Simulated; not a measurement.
# CH3F3Ge: molecular dynamics, part 2 of 2

The plan is to follow the molecule's vibrations and see whether its bonds hold. The start is relaxed first. Runs: 150 steps of 0.5 fs under a Langevin thermostat, set from 1000 K to 250 K by a schedule; 150 steps of 0.5 fs under a Langevin thermostat at 1000 K. SMILES of the start: [CH3][Ge]([F])([F])[F].

RHF/def2-SVP. The steps go on from the part before.

### Step 6. Positions and forces

Extended XYZ, with forces in eV/Å:

```xyz
8
time_fs=9.5 T=409 dE=0.3449
Ge    0.006    0.014    0.064    1.375   -1.866   -2.610
C    -0.010   -0.043    1.884    0.112    1.477    1.588
H    -1.075    0.022    2.006   -0.737   -0.252    0.839
H     0.372   -0.981    2.241    0.215   -0.245    0.481
H     0.420    0.873    2.364   -0.105   -1.120   -0.408
F     1.589    0.089   -0.644   -1.181    0.029    0.226
F    -0.906    1.294   -0.513   -0.354    0.653   -0.524
F    -0.737   -1.436   -0.578    0.675    1.324    0.408
8
time_fs=19.0 T=566 dE=0.2962
Ge    0.028    0.010    0.039   -0.329   -0.860   -0.550
C    -0.085   -0.061    1.910    2.838    1.850    1.384
H    -1.096    0.080    2.198   -1.005    0.524    0.276
H     0.248   -0.974    2.358    0.265   -0.870   -0.101
H     0.625    0.744    2.353   -1.650   -1.175   -0.658
F     1.584    0.052   -0.697   -0.996    0.142    0.314
F    -0.940    1.317   -0.473    0.459   -0.065   -0.354
F    -0.776   -1.397   -0.532    0.416    0.454   -0.311
8
time_fs=28.0 T=378 dE=0.6692
Ge    0.050   -0.002    0.002   -1.844    0.823    2.917
C    -0.132   -0.067    2.012    2.755    3.686   -1.144
H    -1.071    0.330    2.402   -0.284   -0.493   -0.615
H     0.088   -1.069    2.285    0.270   -0.742    0.829
H     0.651    0.751    2.391   -1.417   -2.414   -0.474
F     1.560    0.015   -0.753   -0.078    0.110   -0.064
F    -0.941    1.323   -0.452    0.697   -0.106   -0.529
F    -0.825   -1.344   -0.498   -0.099   -0.864   -0.920
8
time_fs=37.5 T=449 dE=0.6516
Ge    0.051    0.001   -0.001   -0.333   -0.136    2.680
C    -0.105   -0.011    2.024    2.776    0.022   -0.369
H    -1.103    0.400    2.187    0.503    0.685    0.392
H    -0.148   -1.026    2.367   -0.225   -0.930   -0.256
H     0.834    0.358    2.640   -2.504    0.178   -1.511
F     1.537   -0.015   -0.836   -0.491    0.075    0.201
F    -0.910    1.314   -0.452    0.144    0.578   -0.626
F    -0.891   -1.310   -0.507    0.130   -0.473   -0.510
8
time_fs=47.0 T=550 dE=0.5497
Ge    0.047   -0.002    0.026    0.055   -0.571   -0.544
C    -0.028   -0.004    1.931   -0.055    2.473    1.578
H    -0.804    0.784    2.103    0.011   -0.906   -0.454
H    -0.466   -0.957    2.175    0.137   -0.414    0.635
H     0.717    0.424    2.686   -0.229   -1.498   -1.654
F     1.497   -0.033   -0.905   -0.864    0.036    0.622
F    -0.889    1.321   -0.464    0.160    0.506   -0.412
F    -0.947   -1.297   -0.535    0.785    0.373    0.230
8
time_fs=56.0 T=641 dE=0.4417
Ge    0.044   -0.015    0.046   -1.883   -0.027   -3.299
C    -0.007    0.058    1.865    1.062   -0.354    1.673
H    -0.623    0.965    2.037    0.784   -0.610    0.592
H    -0.513   -0.857    2.170   -0.216    0.210    0.287
H     1.033    0.010    2.264   -1.068    0.672    0.226
F     1.424   -0.048   -0.935    0.198   -0.067    0.323
F    -0.857    1.345   -0.494    0.427    0.006   -0.065
F    -0.973   -1.271   -0.560    0.696    0.171    0.264
8
time_fs=65.5 T=806 dE=0.3095
Ge    0.020   -0.032    0.044   -2.688    1.544   -1.226
C     0.057    0.082    1.910    0.648    0.598    1.569
H    -0.215    1.090    2.324    0.237   -0.885   -0.897
H    -0.614   -0.651    2.374    0.358   -0.018   -0.223
H     1.104   -0.103    2.167   -0.213   -0.185    0.596
F     1.349   -0.083   -0.963    1.215   -0.141   -0.105
F    -0.827    1.364   -0.528    0.449   -0.351    0.164
F    -0.965   -1.268   -0.566   -0.006   -0.562    0.124
8
time_fs=75.0 T=824 dE=0.2692
Ge   -0.035   -0.035    0.023    1.173    0.581    1.191
C     0.169    0.092    2.021   -1.142    0.517   -1.427
H     0.169    1.182    2.212   -0.317   -0.661    0.158
H    -0.649   -0.452    2.528    0.109    0.637   -0.430
H     1.064   -0.312    2.416    1.251   -0.491    0.012
F     1.331   -0.115   -1.000    0.127   -0.044    0.569
F    -0.784    1.357   -0.568   -0.382    0.531    0.051
F    -0.956   -1.293   -0.566   -0.820   -1.070   -0.123
```

Reading of run 1. Under a schedule from 1000 to 250 K over 75 fs, the atoms average 723 K over the last tenth of the run. Such a rate, of order 10^16 K/s, is far beyond any furnace or quench, and the atoms lag the set-point. No bond forms or breaks.

### Step 7. Run 2

150 steps of 0.5 fs under a Langevin thermostat at 1000 K, from the relaxed start.

input.yaml

```yaml
crystal:
  periodic: [false, false, false]
  atoms:
    - { symbol: Ge, position_ang: [0.000323, -1.5e-05, 0.068333] }
    - { symbol: C, position_ang: [4.7e-05, 1.3e-05, 1.980921] }
    - { symbol: H, position_ang: [-1.019737, -0.110915, 2.347988] }
    - { symbol: H, position_ang: [0.605954, -0.827661, 2.348102] }
    - { symbol: H, position_ang: [0.413825, 0.938603, 2.348119] }
    - { symbol: F, position_ang: [1.554853, 0.129219, -0.606554] }
    - { symbol: F, position_ang: [-0.888741, 1.281571, -0.606805] }
    - { symbol: F, position_ang: [-0.664923, -1.410815, -0.606805] }
basis:
  gaussian: { orbitals: def2-SVP }
hamiltonian:
  xc: hf
md:
  timestep: 0.5
  n_steps: 150
  ensemble: nvt_langevin
  temperature: 1000.0
  initial_velocities: maxwell_boltzmann
  seed: 698059
  friction: 0.05
```

The run is started by

```sh
> dft run input.yaml --threads 1 --pin off --max-ram 2048MiB --backend cpu --events-out ev --progress --plain --runs-dir out
```

Output, cut to the lines that bear on the results:

```text
Warning: RAYON_NUM_THREADS=1 ignored (pool sized by the plan → 1); use --threads N
[...]
Functional definition: HF
[...]
1080 factors; integrals over basis functions are off by at most 5.3e-4 eV
[...]
mean field -65658.18110731 eV, -2412.8936509799 hartree, gradient 2.8e-5 eV, S^2 0.000000; 0 other end points of the search recorded, 0 dependent functions left out
[...]
reference -65658.18110731 eV, -2412.8936509799 hartree; 34, 34 occupied and 69, 69 virtual orbitals, 1080 factors
md step     0: t =     0.00 fs  T =   875.0 K  F+E_penalty+E_count = -65658.18110731 eV  E_kin = 0.904820 eV  (33 SCF iters)
[...]
md step    18: t =     9.00 fs  T =   884.9 K  F+E_penalty+E_count = -65657.78079125 eV  E_kin = 0.915061 eV  (33 SCF iters)
[...]
md step    36: t =    18.00 fs  T =   576.7 K  F+E_penalty+E_count = -65657.31913493 eV  E_kin = 0.596303 eV  (35 SCF iters)
[...]
md step    54: t =    27.00 fs  T =   547.1 K  F+E_penalty+E_count = -65657.08878854 eV  E_kin = 0.565716 eV  (35 SCF iters)
[...]
md step    72: t =    36.00 fs  T =   653.6 K  F+E_penalty+E_count = -65657.64969941 eV  E_kin = 0.675907 eV  (34 SCF iters)
md step    73: t =    36.50 fs  T =   494.1 K  F+E_penalty+E_count = -65657.58082723 eV  E_kin = 0.510888 eV  (34 SCF iters)
md step    74: t =    37.00 fs  T =   435.3 K  F+E_penalty+E_count = -65657.54136802 eV  E_kin = 0.450110 eV  (34 SCF iters)
```

### Step 8. More of the same log: dynamics from the start

The log, continued, cut to the lines that bear on the results:

```text
md step    75: t =    37.50 fs  T =   536.9 K  F+E_penalty+E_count = -65657.52552229 eV  E_kin = 0.555230 eV  (34 SCF iters)
[...]
md step    94: t =    47.00 fs  T =   483.5 K  F+E_penalty+E_count = -65657.37845957 eV  E_kin = 0.500001 eV  (35 SCF iters)
[...]
md step   113: t =    56.50 fs  T =   906.8 K  F+E_penalty+E_count = -65657.14705216 eV  E_kin = 0.937690 eV  (35 SCF iters)
[...]
md step   132: t =    66.00 fs  T =  1085.0 K  F+E_penalty+E_count = -65657.54088232 eV  E_kin = 1.121988 eV  (35 SCF iters)
[...]
md step   149: t =    74.50 fs  T =  1179.4 K  F+E_penalty+E_count = -65657.89208664 eV  E_kin = 1.219566 eV  (34 SCF iters)
[...]
md step   150: t =    75.00 fs  T =  1139.1 K  F+E_penalty+E_count = -65657.88881862 eV  E_kin = 1.177878 eV  (34 SCF iters)
Total energy: -65657.88881862 eV, -2412.8829095689 hartree
Atom 0 at     0.148390    -0.074484    -0.038507 Å, force    -1.014258    -1.402320    -0.366238 eV/Å
Atom 1 at     0.307195    -0.244575     1.849920 Å, force     0.348572    -0.579219    -1.357285 eV/Å
Atom 2 at    -0.679287    -0.469076     2.179726 Å, force    -0.754821    -0.004157     0.919135 eV/Å
Atom 3 at     0.976712    -1.121008     2.022166 Å, force    -0.287771     1.163305     0.217114 eV/Å
Atom 4 at     0.647067     0.748523     2.126757 Å, force     0.297418    -0.277072     0.891091 eV/Å
Atom 5 at     1.717152    -0.024162    -0.634307 Å, force     0.694925     0.458209    -0.742657 eV/Å
Atom 6 at    -0.803408     1.239681    -0.586910 Å, force     0.497185    -0.412203     0.049319 eV/Å
Atom 7 at    -0.502878    -1.495726    -0.797050 Å, force     0.218751     1.053458     0.389521 eV/Å
Dipole moment:     0.014539     0.067314     0.722571 e Å
```

It took 6.3 min on 1 thread of Arm Neoverse V1, shared host; peak memory 0.22 GiB.

### Step 9. The trajectory

One step in 11; energies are changes from step 0:

| time (fs) | T (K) | potential energy change (meV/atom) |
| --- | --- | --- |
| 0.0 | 875 | 0.0 |
| 5.5 | 635 | 53.5 |
| 11.0 | 1057 | 22.2 |
| 16.5 | 540 | 104.3 |
| 22.0 | 1090 | 61.0 |
| 27.5 | 722 | 130.9 |
| 33.0 | 909 | 28.6 |
| 38.5 | 606 | 80.5 |
| 44.0 | 930 | 50.6 |
| 49.5 | 617 | 76.2 |
| 55.0 | 1300 | 92.3 |
| 60.5 | 1379 | 59.9 |
| 66.0 | 1085 | 80.0 |
| 71.5 | 913 | 55.9 |
| 75.0 | 1139 | 36.5 |

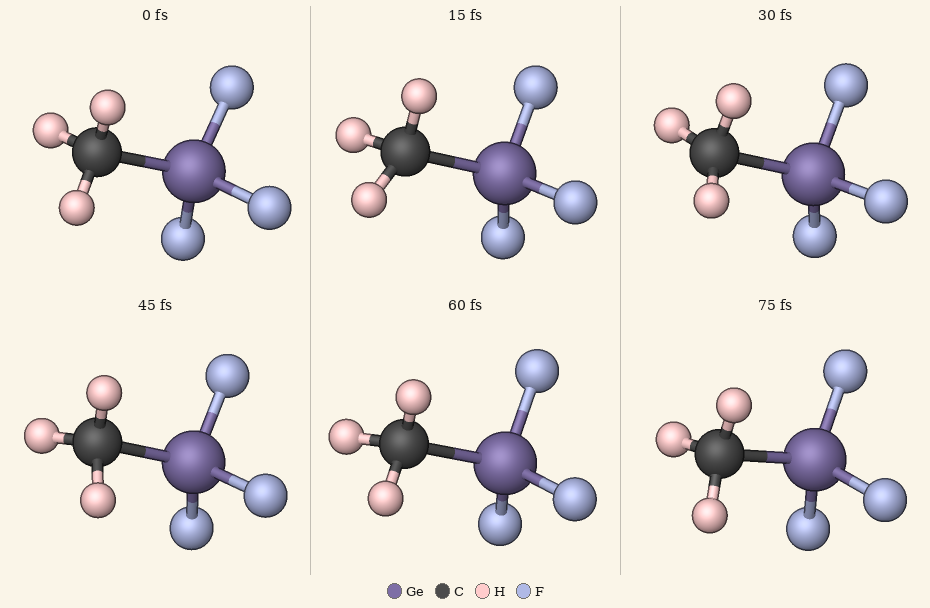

The system at six times, viewed from a chosen angle. Sticks join atoms within a bonding distance in each frame.

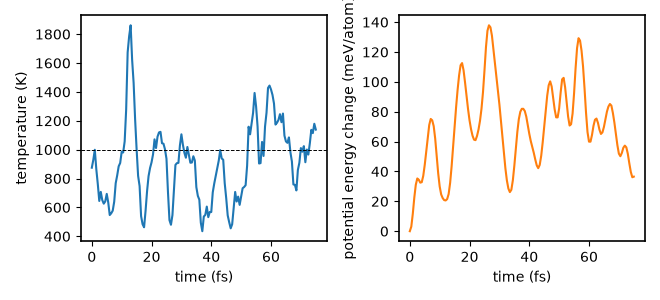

Time series of the run, each on its own scale. The dashed line is the set temperature.

### Step 10. Frames from the trajectory

Positions (Å) and forces (eV/Å):

```xyz
8
time_fs=9.5 T=908 dE=0.3103
Ge    0.012   -0.029    0.056   -0.734    0.013    1.070
C    -0.010   -0.015    2.011    0.391    0.125   -0.350
H    -1.085   -0.193    2.250    1.151   -0.195    0.503
H     0.721   -0.804    2.267   -1.002   -0.150    0.358
H     0.402    0.894    2.541   -0.817   -0.682   -1.172
F     1.581    0.158   -0.508    0.674   -0.089   -0.557
F    -0.903    1.258   -0.539   -0.219    0.400   -0.413
F    -0.692   -1.395   -0.726    0.555    0.578    0.561
8
time_fs=19.0 T=816 dE=0.7234
Ge    0.011   -0.077    0.035   -1.053   -1.724    0.798
C    -0.061   -0.057    1.990   -0.852   -0.036    0.390
H    -1.014   -0.312    2.462   -1.015    0.864   -1.177
H     0.421   -0.702    2.736    1.764    0.300   -1.146
H     0.138    1.025    2.084    0.055   -0.535    0.875
F     1.592    0.203   -0.483    0.218   -0.095   -0.348
F    -0.919    1.226   -0.506   -0.006    0.363   -0.090
F    -0.708   -1.391   -0.849    0.889    0.863    0.698
8
time_fs=28.0 T=894 dE=0.9743
Ge   -0.010   -0.127    0.029   -0.057    0.337    0.352
C    -0.036   -0.104    2.021    1.108    3.303   -3.464
H    -1.121   -0.073    2.198    0.762   -1.399    1.479
H     0.914   -0.574    2.342   -1.721   -0.850    0.913
H     0.244    1.000    2.077   -0.376   -1.164    0.134
F     1.612    0.188   -0.471   -0.812   -0.449   -0.108
F    -0.920    1.226   -0.521    0.320   -0.438    0.094
F    -0.724   -1.415   -0.876    0.776    0.658    0.600
8
time_fs=37.5 T=537 dE=0.6556
Ge   -0.021   -0.147    0.020    0.758    0.165   -1.823
C    -0.006   -0.099    1.860    1.249   -0.413    4.146
H    -0.827   -0.493    2.418   -1.914    0.376   -0.457
H     0.645   -0.870    2.378    0.629    1.368   -1.264
H     0.185    0.956    2.275   -0.007   -1.742   -0.919
F     1.618    0.113   -0.506   -1.317   -0.444    0.045
F    -0.894    1.204   -0.522   -0.037    0.061   -0.304
F    -0.720   -1.465   -0.840    0.640    0.629    0.576
8
time_fs=47.0 T=484 dE=0.8026
Ge   -0.003   -0.142   -0.001    1.776   -1.484    0.928
C    -0.001   -0.130    1.944    5.534    0.411   -0.995
H    -0.881   -0.497    2.384   -0.947   -0.678    0.925
H     0.996   -0.806    2.027   -2.814    1.032    0.717
H     0.399    0.880    2.376   -1.361   -1.804   -1.104
F     1.663    0.058   -0.513   -1.603   -0.449    0.236
F    -0.793    1.193   -0.526   -1.281    1.987   -1.378
F    -0.693   -1.498   -0.835    0.696    0.985    0.672
8
time_fs=56.0 T=904 dE=0.9808
Ge    0.051   -0.152   -0.039    1.250    1.636    2.401
C     0.062   -0.134    1.960    2.851   -2.214    0.195
H    -0.731   -0.609    2.517   -1.274    0.685   -0.387
H     0.820   -1.085    2.199   -0.974    3.342   -0.520
H     0.348    0.912    2.394   -0.241   -2.397   -0.898
F     1.725    0.043   -0.520   -1.777   -0.352    0.079
F    -0.812    1.223   -0.549    0.184   -0.100   -0.448
F    -0.654   -1.456   -0.815   -0.019   -0.600   -0.422
8
time_fs=65.5 T=1047 dE=0.5986
Ge    0.106   -0.116   -0.050   -0.332    2.518    2.312
C     0.193   -0.201    1.922    1.689    1.589    0.626
H    -0.796   -0.260    2.374    0.132   -0.752    0.107
H     1.050   -0.766    2.437   -1.866   -0.214   -1.320
H     0.545    0.806    2.250   -0.503   -0.174   -0.696
F     1.706   -0.027   -0.574    0.304    0.296   -0.608
F    -0.851    1.273   -0.607    1.425   -1.774    0.622
F    -0.562   -1.422   -0.796   -0.850   -1.488   -1.044
8
time_fs=75.0 T=1139 dE=0.2923
Ge    0.148   -0.074   -0.038   -1.014   -1.402   -0.366
C     0.307   -0.245    1.850    0.349   -0.579   -1.357
H    -0.679   -0.469    2.180   -0.755   -0.004    0.919
H     0.977   -1.121    2.022   -0.288    1.163    0.217
H     0.647    0.749    2.127    0.297   -0.277    0.891
F     1.717   -0.024   -0.634    0.695    0.458   -0.743
F    -0.803    1.240   -0.587    0.497   -0.412    0.049
F    -0.503   -1.496   -0.797    0.219    1.054    0.390
```

On run 2: Against a set 1000 K the second half averages 941 K with a spread of 261 K. The bonds all hold.

### Step 11. Summary of results

This closing draws on all 2 parts.

| quantity | value |
| --- | --- |
| relaxation of the start | 9 moves, 0.148 eV lower |
| run 1: length | 150 steps of 0.5 fs |
| run 1: temperature, first and last step | 875 and 824 K |
| run 1: temperature, second half | mean 634 K, from 430 to 824 K |
| run 1: potential energy, second half | +58 meV/atom from this run's first step |
| run 1: bonds formed or broken | 0 |
| run 2: length | 150 steps of 0.5 fs |
| run 2: temperature, first and last step | 875 and 1139 K |
| run 2: temperature, second half | mean 941 K, from 455 to 1444 K |
| run 2: potential energy, second half | +74 meV/atom from this run's first step |
| run 2: bonds formed or broken | 0 |

In words: Mean temperatures of the second halves: 634 K, 941 K. No bond formed or broke in any run. Averages from a run of 75 fs with 8 atoms are rough. The nuclei move classically, without zero-point motion, which matters most for hydrogen.
